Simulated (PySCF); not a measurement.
# CHP (methylidynephosphane): PBE0/STO-6G

What is the vertical ionisation energy of CHP (methylidynephosphane) at PBE0/STO-6G? The job is set up through a Python script.

The calculation is run with PySCF 2.14.0.

12 further runs of the same task are left out: 1 that didn't finish, 11 set aside as unsound or not needed.

## Step 1: The molecule

CHP has 3 atoms, charge 0, and is taken as a singlet. As SMILES, `C#P`. The coordinates come from a GFN2-xTB relaxation.

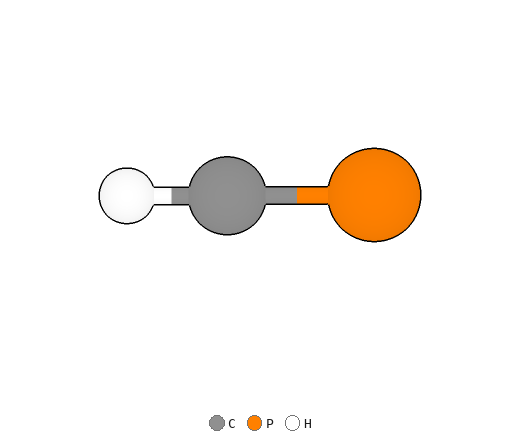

The structure, seen from a chosen angle (carbon grey, phosphorus orange, hydrogen white).

## Step 2: The energy at PBE0/STO-6G

Input file run.py:

```python
from pyscf import gto, dft

mol = gto.Mole()
mol.atom = [
    ('C', (-0.137100, 0.059840, -0.066440)),
    ('P', (1.149220, -0.512680, 0.574210)),
    ('H', (-1.012120, 0.452840, -0.507770)),
]
mol.max_memory = 1860
mol.verbose = 3
mol.basis = 'sto-6g'
mol.build()

myscf = dft.RKS(mol)
myscf.xc = 'pbe0'
myscf.conv_tol = 1e-10
myscf.grids.level = 5
myscf.kernel()
if not myscf.converged:
    myscf = myscf.newton().run(myscf.mo_coeff, myscf.mo_occ)

e_final = myscf.e_tot
print('Final energy', e_final)
```

On the command line:

```console
$ OMP_NUM_THREADS=1 python run.py
```

Output:

```text
converged SCF energy = -378.482677219983
Final energy -378.4826772199833
```

It took 1.9 s on 1 thread of Arm Neoverse V1, shared host; peak memory 0.17 GiB.

## Step 3: The doublet cation

Input file mol.xyz:

```xyz
3

C     -0.137100     0.059840    -0.066440
P      1.149220    -0.512680     0.574210
H     -1.012120     0.452840    -0.507770
```

Input file input.py:

```python
from pyscf import gto, dft

molecule = gto.Mole()
molecule.atom = 'mol.xyz'
molecule.basis = 'sto-6g'
molecule.verbose = 3
molecule.spin = 1
molecule.charge = 1
molecule.max_memory = 1860
molecule.build()

mf = dft.UKS(molecule, xc='pbe0')
mf.conv_tol = 1e-10
mf.grids.level = 5
mf.kernel()
if not mf.converged:
    mf = mf.newton().run(mf.mo_coeff, mf.mo_occ)

e_tot = mf.e_tot
print('Final energy', e_tot)
```

On the command line:

```console
$ OMP_NUM_THREADS=1 python input.py
```

Output:

```text
converged SCF energy = -378.168034850677  <S^2> = 0.75399308  2S+1 = 2.0039891
Final energy -378.1680348506769
```

Wall time 4.8 s (1 thread of Arm Neoverse V1, shared host); peak memory 0.17 GiB.

## Step 4: Results

Level: PBE0/STO-6G.

```
                                          quantity          value
                         singlet CHP: total energy  -378.48268 Eh
                        singlet CHP: dipole moment         0.03 D
                          singlet CHP: HOMO energy       -4.96 eV
                          singlet CHP: LUMO energy        3.29 eV
                        singlet CHP: HOMO–LUMO gap        8.25 eV
                      doublet cation: total energy  -378.16803 Eh
doublet cation: HOMO energy (highest over α and β)      -14.99 eV
 doublet cation: LUMO energy (lowest over α and β)      -12.10 eV
                              doublet cation: ⟨S²⟩          0.754
vertical ionisation energy (to the doublet cation)       8.562 eV
```

**Reading.** Removing an electron at fixed nuclei costs 8.56 eV (826 kJ/mol). −ε(HOMO) before ionisation, 4.96 eV, is 3.60 eV below this ionisation energy. In a minimal basis such a difference can be off by several eV, whatever the method. Mulliken charges (singlet CHP) run from -0.38 on C1 to +0.29 on P2; they depend strongly on the basis. Mulliken charges (doublet cation) run from -0.13 on C1 to +0.90 on P2; they depend strongly on the basis.
